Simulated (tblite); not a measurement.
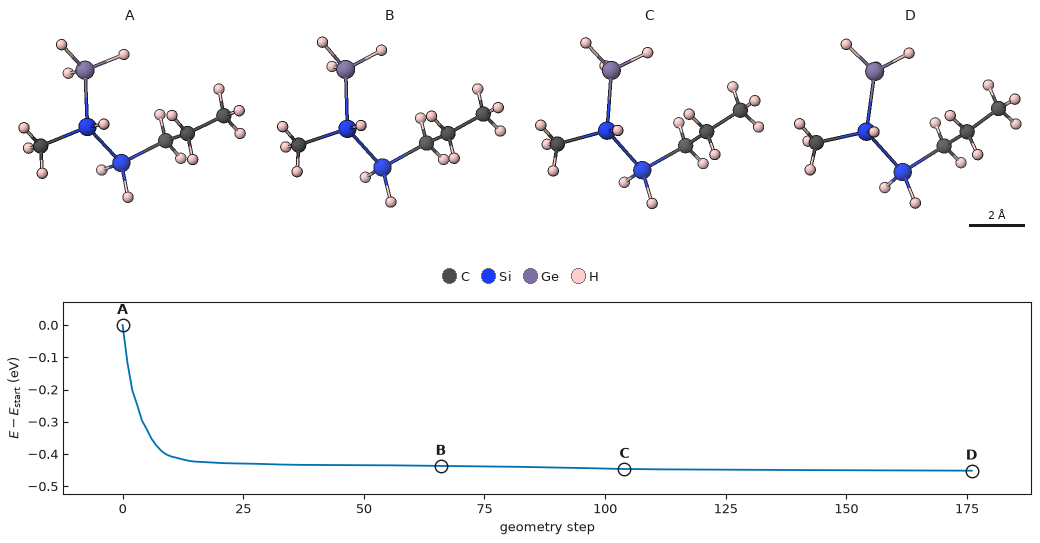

Frames of a relaxation of C4H16GeSi2, marked on the history of the run. The picture is a ball-and-stick view, seen face on.

Method: GFN2-xTB geometry optimisation, gas phase in tblite. 

> What happens along the run?

The atom that moves furthest after the best rigid fit is an H atom (1.09 Å). Largest moves by element: H 1.09 Å, Ge 0.51 Å, C 0.42 Å, Si 0.41 Å. Among the contacts that change: Si–Si 2.244 → 2.330 Å, Ge–H 1.560 → 1.504 Å, Ge–Si 2.315 → 2.360 Å, C–Si 1.873 → 1.905 Å. Among the angles between lasting bonds that change: Si–Ge–H 109.1° → 117.4°, H–Ge–H 109.8° → 102.0°, Si–Ge–H 109.3° → 116.4°. Among other motions, groups turn about Si–Si by about 25°. After 176 geometry steps the energy has fallen by 0.451 eV. From step 0 to 66: H atoms move most (0.30 Å), energy −0.437 eV. From step 66 to 104: H atoms move most (0.49 Å), energy −0.009 eV. From step 104 to 176: an H atom moves most (0.42 Å), energy −0.005 eV.

Time and hardware: the GFN2-xTB geometry optimisation behind this (23 atoms in its input) took 2.8 s of wall time on one thread of Arm Neoverse N1, with a peak memory of 0.18 GiB. The host was shared with other jobs.
